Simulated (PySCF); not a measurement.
# MoO4 (-2): NMR shieldings

Aim: compute the NMR shieldings of MoO4 (-2) (`[O]=[Mo-2](=[O])(=[O])=[O]`).

Computed with PySCF 2.14.0 and routines of our own; the level stands in each step. Atoms count from 0.

3 further runs of the same task are left out: 3 for a basis unfit for spin-orbit shieldings.

## Step 1: The system as given

5 atoms, charge -2, multiplicity 1; geometry from: GFN2-xTB.

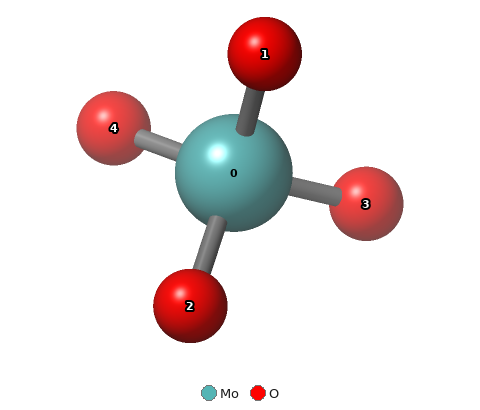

The starting geometry (molybdenum teal, oxygen red); sticks join atoms by distance alone.

## Step 2: NMR shieldings: PBE/pcSseg-1 Mo:x2c-TZVPall-2c, spin-free

Job settings and geometry (Å):

```
{"job": {"xc": "PBE", "basis": {"default": "pcSseg-1", "Mo": "x2c-TZVPall-2c"}, "rel": "sf", "kind": "hnmr"}, "charge": -2, "multiplicity": 1}
Mo    -0.000770    -0.000020     0.000380
O      0.010420    -0.017700     1.700210
O      1.598490     0.010230    -0.576940
O     -0.807910     1.392550    -0.547160
O     -0.800230    -1.385070    -0.576500
```

With the program's defaults for keys left out, this is: PBE/pcSseg-1 Mo:x2c-TZVPall-2c GIAO NMR shielding, spin-free X2C, Gaussian nuclei, gas phase.

Started as:

```
OMP_NUM_THREADS=1 python heavy_run.py task.json out
```

The driver reads the jobs from task.json and runs them one after another.

Output:

```text
spin-free SCF
coarse grid: 28896 points
cycle   1  E = -4346.9062499300  dE =  2.139e+00  |g| = 3.400e+00  |ddm| = 2.492e+00
cycle   2  E = -4326.9066977217  dE =  2.000e+01  |g| = 1.011e+01  |ddm| = 1.535e+01
cycle   3  E = -4348.6053442854  dE = -2.170e+01  |g| = 1.593e+00  |ddm| = 1.447e+01
cycle   4  E = -4348.9599160325  dE = -3.546e-01  |g| = 5.691e-01  |ddm| = 1.088e+00
cycle   5  E = -4349.0187193662  dE = -5.880e-02  |g| = 3.509e-01  |ddm| = 7.295e-01
cycle   6  E = -4349.0268012950  dE = -8.082e-03  |g| = 2.425e-01  |ddm| = 1.763e-01
cycle   7  E = -4349.0307179444  dE = -3.917e-03  |g| = 1.833e-01  |ddm| = 1.202e-01
cycle   8  E = -4349.0367369425  dE = -6.019e-03  |g| = 2.348e-02  |ddm| = 9.104e-02
cycle   9  E = -4349.0368473959  dE = -1.105e-04  |g| = 4.198e-03  |ddm| = 1.488e-02
cycle  10  E = -4349.0368449876  dE =  2.408e-06  |g| = 5.572e-03  |ddm| = 4.683e-03
cycle  11  E = -4349.0368507646  dE = -5.777e-06  |g| = 2.541e-04  |ddm| = 3.047e-03
final grid: 59240 points
cycle  12  E = -4349.0360107968  dE =  7.738e-09  |g| = 7.887e-04  |ddm| = 9.658e-04
cycle  13  E = -4349.0360095085  dE =  1.288e-06  |g| = 2.869e-03  |ddm| = 1.748e-03
cycle  14  E = -4349.0360108949  dE = -1.386e-06  |g| = 2.300e-04  |ddm| = 1.394e-03
cycle  15  E = -4349.0360109034  dE = -8.523e-09  |g| = 9.463e-05  |ddm| = 1.909e-04
converged SCF energy = -4349.0360109034
check of the scalar solution
cycle   1  E = -4349.0360109034  dE = -4.349e+03  |FDS-SDF| = 9.463e-05
cycle   2  E = -4349.0360108788  dE =  2.458e-08  |FDS-SDF| = 3.736e-04
cycle   3  E = -4349.0360109050  dE = -2.620e-08  |FDS-SDF| = 1.745e-05
converged, E = -4349.0360109050

Field gradients (au) and densities at the nuclei (bohr^-3)
atom        Vxx        Vyy        Vzz        centre      nuclear mean
  0 Mo    -0.0056    -0.0091     0.0147      81687.284      81480.926
  1 O     -0.0327    -0.0353     0.0680        282.608        282.607
  2 O     -0.0344    -0.0351     0.0694        282.608        282.607
  3 O     -0.0330    -0.0350     0.0680        282.608        282.607
  4 O     -0.0332    -0.0346     0.0679        282.608        282.607
without picture change
  0 Mo                           0.0153                    145747.456

Core orbital energies (eV)
atom   shell        mean    spread
  0 Mo 1s       -19782.666   0.000
  0 Mo 2s        -2786.407   0.000
  0 Mo 3s         -466.587   0.000
  0 Mo 4s          -55.240   0.000
  0 Mo 2p        -2490.717   0.000
  0 Mo 3p         -369.649   0.000
  0 Mo 4p          -29.968   0.003
  0 Mo 3d         -211.550   0.013

Shielding tensors (ppm)
atom      isotropic    diamagn.    paramagn.     s11        s22        s33       span
  0 Mo     -477.54     4025.38    -4502.92    -479.71    -476.71    -476.20       3.50
  1 O      -183.16      405.11     -588.27    -245.33    -243.45     -60.68     184.65
  2 O      -183.15      405.10     -588.25    -244.41    -244.09     -60.96     183.45
  3 O      -183.12      405.11     -588.23    -245.05    -243.57     -60.73     184.32
  4 O      -183.13      405.11     -588.24    -244.98    -243.70     -60.72     184.25
```

It took 9.7 s on 1 thread of Arm Neoverse V2, shared host; peak memory 0.78 GiB.

## Step 3: NMR shieldings: PBE/pcSseg-1 Mo:x2c-TZVPall-2c in water, spin-free

Job settings and geometry (Å):

```
{"job": {"xc": "PBE", "basis": {"default": "pcSseg-1", "Mo": "x2c-TZVPall-2c"}, "rel": "sf", "solvent": "water", "kind": "hnmr"}, "charge": -2, "multiplicity": 1}
Mo    -0.000770    -0.000020     0.000380
O      0.010420    -0.017700     1.700210
O      1.598490     0.010230    -0.576940
O     -0.807910     1.392550    -0.547160
O     -0.800230    -1.385070    -0.576500
```

Level: PBE/pcSseg-1 Mo:x2c-TZVPall-2c GIAO NMR shielding, spin-free X2C, Gaussian nuclei, IEF-PCM water.

Output:

```text
spin-free SCF
coarse grid: 28896 points
cycle   1  E = -4347.2729023785  dE =  1.773e+00  |g| = 3.385e+00  |ddm| = 2.492e+00
cycle   2  E = -4329.0561016945  dE =  1.822e+01  |g| = 1.027e+01  |ddm| = 9.867e+00
cycle   3  E = -4348.8133053330  dE = -1.976e+01  |g| = 1.850e+00  |ddm| = 8.639e+00
cycle   4  E = -4349.3488379203  dE = -5.355e-01  |g| = 4.253e-01  |ddm| = 8.957e-01
cycle   5  E = -4349.3019396217  dE =  4.690e-02  |g| = 6.497e-01  |ddm| = 5.508e-01
cycle   6  E = -4349.3745125699  dE = -7.257e-02  |g| = 1.767e-01  |ddm| = 3.390e-01
cycle   7  E = -4349.3788404084  dE = -4.328e-03  |g| = 7.846e-02  |ddm| = 9.025e-02
cycle   8  E = -4349.3796465411  dE = -8.061e-04  |g| = 3.988e-02  |ddm| = 5.774e-02
cycle   9  E = -4349.3799306977  dE = -2.842e-04  |g| = 7.900e-03  |ddm| = 2.429e-02
cycle  10  E = -4349.3799433188  dE = -1.262e-05  |g| = 1.652e-03  |ddm| = 5.588e-03
cycle  11  E = -4349.3799437680  dE = -4.492e-07  |g| = 4.168e-04  |ddm| = 7.727e-04
final grid: 59240 points
cycle  12  E = -4349.3791032126  dE =  4.614e-07  |g| = 1.769e-03  |ddm| = 1.369e-03
cycle  13  E = -4349.3790960137  dE =  7.199e-06  |g| = 6.432e-03  |ddm| = 4.321e-03
cycle  14  E = -4349.3791038048  dE = -7.791e-06  |g| = 4.359e-05  |ddm| = 3.377e-03
cycle  15  E = -4349.3791038050  dE = -1.946e-10  |g| = 3.181e-05  |ddm| = 4.014e-05
converged SCF energy = -4349.3791038050
check of the scalar solution
cycle   1  E = -4349.3791038050  dE = -4.349e+03  |FDS-SDF| = 3.181e-05
cycle   2  E = -4349.3791038035  dE =  1.493e-09  |FDS-SDF| = 1.040e-04
cycle   3  E = -4349.3791038052  dE = -1.730e-09  |FDS-SDF| = 9.714e-06
converged, E = -4349.3791038052

Field gradients (au) and densities at the nuclei (bohr^-3)
atom        Vxx        Vyy        Vzz        centre      nuclear mean
  0 Mo    -0.0056    -0.0091     0.0147      81687.289      81480.931
  1 O     -0.0235    -0.0259     0.0494        282.595        282.595
  2 O     -0.0251    -0.0258     0.0509        282.595        282.595
  3 O     -0.0236    -0.0258     0.0493        282.595        282.595
  4 O     -0.0239    -0.0253     0.0492        282.595        282.595
without picture change
  0 Mo                           0.0153                    145747.464

Core orbital energies (eV)
atom   shell        mean    spread
  0 Mo 1s       -19791.899   0.000
  0 Mo 2s        -2795.642   0.000
  0 Mo 3s         -475.825   0.000
  0 Mo 4s          -64.447   0.000
  0 Mo 2p        -2499.952   0.000
  0 Mo 3p         -378.887   0.000
  0 Mo 4p          -38.941   0.001
  0 Mo 3d         -220.788   0.014

Shielding tensors (ppm)
atom      isotropic    diamagn.    paramagn.     s11        s22        s33       span
  0 Mo     -436.60     4024.74    -4461.34    -438.62    -435.86    -435.33       3.30
  1 O      -167.94      405.80     -573.73    -230.39    -228.49     -44.93     185.46
  2 O      -167.74      405.78     -573.52    -229.25    -228.83     -45.15     184.10
  3 O      -167.79      405.79     -573.59    -229.98    -228.51     -44.90     185.08
  4 O      -167.86      405.79     -573.65    -229.96    -228.70     -44.92     185.04
```

Run time: 9.6 s. Hardware: 1 thread of Arm Neoverse V2, shared host; peak memory 0.8 GiB.

## Step 4: NMR shieldings: PBE/pcSseg-1 Mo:x2c-TZVPall-2c in dichloromethane, spin-free

Job settings and geometry (Å):

```
{"job": {"xc": "PBE", "basis": {"default": "pcSseg-1", "Mo": "x2c-TZVPall-2c"}, "rel": "sf", "solvent": "dichloromethane", "kind": "hnmr"}, "charge": -2, "multiplicity": 1}
Mo    -0.000770    -0.000020     0.000380
O      0.010420    -0.017700     1.700210
O      1.598490     0.010230    -0.576940
O     -0.807910     1.392550    -0.547160
O     -0.800230    -1.385070    -0.576500
```

Level: PBE/pcSseg-1 Mo:x2c-TZVPall-2c GIAO NMR shielding, spin-free X2C, Gaussian nuclei, IEF-PCM dichloromethane.

Output:

```text
spin-free SCF
coarse grid: 28896 points
cycle   1  E = -4347.2349251472  dE =  1.811e+00  |g| = 3.387e+00  |ddm| = 2.492e+00
cycle   2  E = -4328.8901337055  dE =  1.834e+01  |g| = 1.027e+01  |ddm| = 1.016e+01
cycle   3  E = -4348.7771104673  dE = -1.989e+01  |g| = 1.853e+00  |ddm| = 8.942e+00
cycle   4  E = -4349.2990558943  dE = -5.219e-01  |g| = 5.077e-01  |ddm| = 9.176e-01
cycle   5  E = -4349.2642437372  dE =  3.481e-02  |g| = 6.627e-01  |ddm| = 6.061e-01
cycle   6  E = -4349.3396208976  dE = -7.538e-02  |g| = 1.821e-01  |ddm| = 3.502e-01
cycle   7  E = -4349.3444690788  dE = -4.848e-03  |g| = 7.403e-02  |ddm| = 9.213e-02
cycle   8  E = -4349.3451012242  dE = -6.321e-04  |g| = 4.149e-02  |ddm| = 5.695e-02
cycle   9  E = -4349.3454117050  dE = -3.105e-04  |g| = 8.551e-03  |ddm| = 2.505e-02
cycle  10  E = -4349.3454265205  dE = -1.482e-05  |g| = 1.741e-03  |ddm| = 6.034e-03
cycle  11  E = -4349.3454269794  dE = -4.589e-07  |g| = 6.456e-04  |ddm| = 8.842e-04
final grid: 59240 points
cycle  12  E = -4349.3445857501  dE =  1.131e-06  |g| = 2.628e-03  |ddm| = 1.886e-03
cycle  13  E = -4349.3445692659  dE =  1.648e-05  |g| = 9.688e-03  |ddm| = 6.540e-03
cycle  14  E = -4349.3445870639  dE = -1.780e-05  |g| = 5.916e-05  |ddm| = 5.134e-03
cycle  15  E = -4349.3445870642  dE = -3.556e-10  |g| = 4.523e-05  |ddm| = 5.238e-05
converged SCF energy = -4349.3445870642
check of the scalar solution
cycle   1  E = -4349.3445870642  dE = -4.349e+03  |FDS-SDF| = 4.523e-05
cycle   2  E = -4349.3445870607  dE =  3.558e-09  |FDS-SDF| = 1.549e-04
cycle   3  E = -4349.3445870645  dE = -3.855e-09  |FDS-SDF| = 7.746e-06
converged, E = -4349.3445870645

Field gradients (au) and densities at the nuclei (bohr^-3)
atom        Vxx        Vyy        Vzz        centre      nuclear mean
  0 Mo    -0.0058    -0.0090     0.0147      81687.288      81480.931
  1 O     -0.0244    -0.0269     0.0513        282.596        282.595
  2 O     -0.0261    -0.0267     0.0529        282.596        282.595
  3 O     -0.0246    -0.0266     0.0513        282.596        282.595
  4 O     -0.0249    -0.0262     0.0511        282.596        282.595
without picture change
  0 Mo                           0.0153                    145747.464

Core orbital energies (eV)
atom   shell        mean    spread
  0 Mo 1s       -19790.966   0.000
  0 Mo 2s        -2794.708   0.000
  0 Mo 3s         -474.892   0.000
  0 Mo 4s          -63.512   0.000
  0 Mo 2p        -2499.019   0.000
  0 Mo 3p         -377.953   0.000
  0 Mo 4p          -38.006   0.001
  0 Mo 3d         -219.855   0.014

Shielding tensors (ppm)
atom      isotropic    diamagn.    paramagn.     s11        s22        s33       span
  0 Mo     -438.79     4024.79    -4463.58    -440.84    -438.04    -437.49       3.35
  1 O      -169.02      405.75     -574.77    -231.42    -229.53     -46.12     185.30
  2 O      -169.01      405.73     -574.74    -230.56    -230.02     -46.45     184.11
  3 O      -169.03      405.74     -574.77    -231.17    -229.74     -46.19     184.98
  4 O      -169.08      405.74     -574.83    -231.14    -229.91     -46.20     184.94
```

Run time: 9.5 s. Hardware: 1 thread of Arm Neoverse V2, shared host; peak memory 0.78 GiB.

## Step 5: Shieldings side by side

| run | Mo0 | O2 | O3 | O4 | O1 | time |
| --- | --- | --- | --- | --- | --- | --- |
| step 2, PBE/pcSseg-1 Mo:x2c-TZVPall-2c, spin-free | -477.5 | -183.2 | -183.1 | -183.1 | -183.2 | 9.7 s |
| step 3, PBE/pcSseg-1 Mo:x2c-TZVPall-2c in water, spin-free | -436.6 | -167.7 | -167.8 | -167.9 | -167.9 | 9.6 s |
| step 4, PBE/pcSseg-1 Mo:x2c-TZVPall-2c in dichloromethane, spin-free | -438.8 | -169.0 | -169.0 | -169.1 | -169.0 | 9.5 s |

## Step 6: Results

```
                                                                         quantity                                                       value
                   shieldings (step 2, PBE/pcSseg-1 Mo:x2c-TZVPall-2c, spin-free)  Mo0 -477.5, O1 -183.2, O2 -183.2, O3 -183.1, O4 -183.1 ppm
          shieldings (step 3, PBE/pcSseg-1 Mo:x2c-TZVPall-2c in water, spin-free)  Mo0 -436.6, O1 -167.9, O2 -167.7, O3 -167.8, O4 -167.9 ppm
shieldings (step 4, PBE/pcSseg-1 Mo:x2c-TZVPall-2c in dichloromethane, spin-free)  Mo0 -438.8, O1 -169.0, O2 -169.0, O3 -169.0, O4 -169.1 ppm
```

**Reading.** In step 2 the highest level lies above zero, so the outer electrons are held by the basis. A continuum can't give the shift that close solvent molecules cause at an ion. Mo0 moves most between the runs, by 41 ppm; the labels say what changes from run to run. No run holds spin-orbit coupling, which is large for shieldings at and beside heavy atoms. The geometry comes from tight binding, which is rough for metal atoms, and these values hang on it.
